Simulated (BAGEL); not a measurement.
# CH5Si (SMILES [CH2][SiH3]) at UHF/6-31G(d) (density fitting with qzvpp-jkfit, spherical functions)

Aim: the energy change on altering one bond length of CH5Si at UHF/6-31G* (density fitting with qzvpp-jkfit, spherical functions), from 2 runs. 

The results are computed with BAGEL 1.2.2.

1 further run of the same task is left out (set aside as unsound or not needed). Runs told in other sessions of the task aren't counted.

## 1. The molecule

CH5Si: 7 atoms, total charge 0, spin state doublet. SMILES: `[CH2][SiH3]`. The coordinates come from a PBE0-D4/def2-TZVP relaxation.

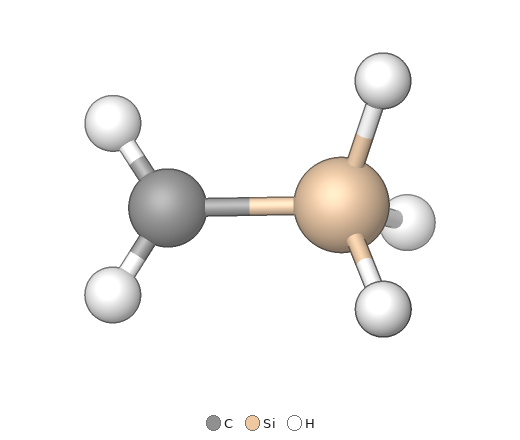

Viewed from a chosen angle; carbon grey, silicon light orange, hydrogen white.

## 2. A single-point energy at UHF/6-31G(d) (density fitting with qzvpp-jkfit, spherical functions)

input.json reads:

```json
{ "bagel": [

{
  "title": "molecule",
  "basis": "6-31gs.json",
  "df_basis": "qzvpp-jkfit",
  "angstrom": "true",
  "geometry": [
    { "atom": "C", "xyz": [   -0.172600,   -1.103000,    0.047400 ] },
    { "atom": "Si", "xyz": [    0.132300,    0.709800,   -0.029000 ] },
    { "atom": "H", "xyz": [   -1.139000,   -1.522200,    0.308500 ] },
    { "atom": "H", "xyz": [    0.588300,   -1.834800,   -0.203800 ] },
    { "atom": "H", "xyz": [   -0.191200,    1.256600,   -1.379100 ] },
    { "atom": "H", "xyz": [   -0.719700,    1.420100,    0.961800 ] },
    { "atom": "H", "xyz": [    1.563100,    1.005600,    0.248500 ] }
  ]
},
{
  "title": "uhf",
  "nopen": 1
},
{
  "title": "print",
  "file": "orbitals.molden",
  "orbitals": "true"
}

]}
```

The basis set 6-31G* is read from a file made from the Basis Set Exchange's data (not shown).

Launch:

```console
$ BAGEL_NUM_THREADS=1 BAGEL input.json > input.out
```

The log of the run:

```text
* using 1 threads per process

  ===============================================================
  ===============================================================

  *** Geometry ***

  { "atom" : "C", "xyz" : [     -0.326167,     -2.084368,      0.089573 ] },
  { "atom" : "Si", "xyz" : [      0.250011,      1.341328,     -0.054802 ] },
  { "atom" : "H", "xyz" : [     -2.152398,     -2.876541,      0.582981 ] },
  { "atom" : "H", "xyz" : [      1.111726,     -3.467269,     -0.385126 ] },
  { "atom" : "H", "xyz" : [     -0.361316,      2.374630,     -2.606121 ] },
  { "atom" : "H", "xyz" : [     -1.360036,      2.683600,      1.817539 ] },
  { "atom" : "H", "xyz" : [      2.953831,      1.900309,      0.469597 ] },

  Number of auxiliary basis functions:      293

  Since a DF basis is specified, we compute 2- and 3-index integrals:
    o Being stored without compression. Storage requirement is 0.004 GB

  Number of basis functions:       42
  Number of electrons      :       25

    * METHOD: MOLECULE                             0.07

  *** Open-shell HF ***

  === Nuclear Repulsion ===
    56.0219312436

      * DIIS with orbital gradients will be used.

  === UHF iteration (6-31gs.json) ===
      0       -329.58024370          0.03241747           0.02
      1       -329.63425721          0.01000567           0.02
      2       -329.64082650          0.00382612           0.02
      3       -329.64176454          0.00111915           0.02
      4       -329.64202379          0.00020296           0.02
      5       -329.64206704          0.00005939           0.02
      6       -329.64207796          0.00002273           0.02
      7       -329.64208084          0.00000860           0.02
      8       -329.64208147          0.00000160           0.02
      9       -329.64208149          0.00000085           0.02
     10       -329.64208149          0.00000039           0.02
     11       -329.64208149          0.00000016           0.02
     12       -329.64208149          0.00000004           0.02
     13       -329.64208149          0.00000002           0.02
     14       -329.64208149          0.00000001           0.02
    * SCF iteration converged.

    * S^2 (UHF) is 0.7609

    * Permanent dipole moment:
           (    0.050217,     0.301045,    -0.011846) a.u.

    * METHOD: UHF                                  0.39

    * METHOD: PRINT                                0.00

  ===============================================================
```

It took 0.61 s on 1 thread of Arm Neoverse V1, shared host.

## 3. The distorted shape, same level

hf.json reads:

```json
{ "bagel" : [

{
  "title" : "molecule",
  "basis" : "6-31gs.json",
  "df_basis" : "qzvpp-jkfit",
  "angstrom" : "true",
  "geometry" : [
    { "atom" : "C", "xyz" : [      -0.387266,      -1.147379,       0.005766 ] },
    { "atom" : "Si", "xyz" : [      -0.082366,       0.665421,      -0.070634 ] },
    { "atom" : "H", "xyz" : [      -1.353666,      -1.566579,       0.266866 ] },
    { "atom" : "H", "xyz" : [       0.373634,      -1.879179,      -0.245434 ] },
    { "atom" : "H", "xyz" : [      -0.405866,       1.212221,      -1.420734 ] },
    { "atom" : "H", "xyz" : [      -0.934366,       1.375721,       0.920166 ] },
    { "atom" : "H", "xyz" : [       1.563100,       1.005600,       0.248500 ] }
  ]
},

{ "title" : "uhf", "nopen" : 1 },

{ "title" : "print", "file" : "orbitals.molden", "orbitals" : "true" }

]}
```

The basis set 6-31G* is read from a file made from the Basis Set Exchange's data (not shown).

Launch:

```console
$ BAGEL_NUM_THREADS=1 BAGEL hf.json > hf.out
```

The log of the run:

```text
* using 1 threads per process

  ===============================================================
  ===============================================================

  *** Geometry ***

  { "atom" : "C", "xyz" : [     -0.731827,     -2.168232,      0.010896 ] },
  { "atom" : "Si", "xyz" : [     -0.155649,      1.257463,     -0.133479 ] },
  { "atom" : "H", "xyz" : [     -2.558058,     -2.960405,      0.504304 ] },
  { "atom" : "H", "xyz" : [      0.706066,     -3.551134,     -0.463803 ] },
  { "atom" : "H", "xyz" : [     -0.766976,      2.290766,     -2.684798 ] },
  { "atom" : "H", "xyz" : [     -1.765696,      2.599736,      1.738862 ] },
  { "atom" : "H", "xyz" : [      2.953831,      1.900309,      0.469597 ] },

  Number of auxiliary basis functions:      293

  Since a DF basis is specified, we compute 2- and 3-index integrals:
    o Being stored without compression. Storage requirement is 0.004 GB

  Number of basis functions:       42
  Number of electrons      :       25

    * METHOD: MOLECULE                             0.07

  *** Open-shell HF ***

  === Nuclear Repulsion ===
    55.2570633545

      * DIIS with orbital gradients will be used.

  === UHF iteration (6-31gs.json) ===
      0       -329.56459561          0.03220104           0.02
      1       -329.61935480          0.01013684           0.02
      2       -329.62619040          0.00389063           0.02
      3       -329.62717170          0.00113023           0.02
      4       -329.62744508          0.00021026           0.02
      5       -329.62748970          0.00006497           0.02
      6       -329.62750151          0.00002418           0.02
      7       -329.62750463          0.00000959           0.02
      8       -329.62750547          0.00000146           0.02
      9       -329.62750549          0.00000085           0.02
     10       -329.62750551          0.00000036           0.02
     11       -329.62750551          0.00000020           0.02
     12       -329.62750551          0.00000008           0.02
     13       -329.62750551          0.00000004           0.02
     14       -329.62750551          0.00000002           0.02
     15       -329.62750551          0.00000001           0.02
    * SCF iteration converged.

    * S^2 (UHF) is 0.7610

    * Permanent dipole moment:
           (    0.233376,     0.349360,     0.024761) a.u.

    * METHOD: UHF                                  0.42

    * METHOD: PRINT                                0.00

  ===============================================================
```

Run time: 0.63 s. Hardware: 1 thread of Arm Neoverse V1, shared host.

## 4. Summary of results

At UHF/6-31G* (density fitting with qzvpp-jkfit, spherical functions):

| quantity | value |
| --- | --- |
| first shape: total energy | -329.64208 Eh |
| first shape: dipole moment | 0.78 D |
| first shape: ⟨S²⟩ | 0.761 |
| distorted shape: total energy | -329.62751 Eh |
| distorted shape: dipole moment | 1.07 D |
| distorted shape: ⟨S²⟩ | 0.761 |
| energy change with the Si2–H7 bond stretched from 1.487 to 1.710 Å | 0.397 eV |

With the Si2–H7 bond stretched from 1.487 to 1.710 Å the energy rises by 0.40 eV (9.1 kcal/mol). The first shape isn't relaxed at this level, so the change isn't measured from a minimum.
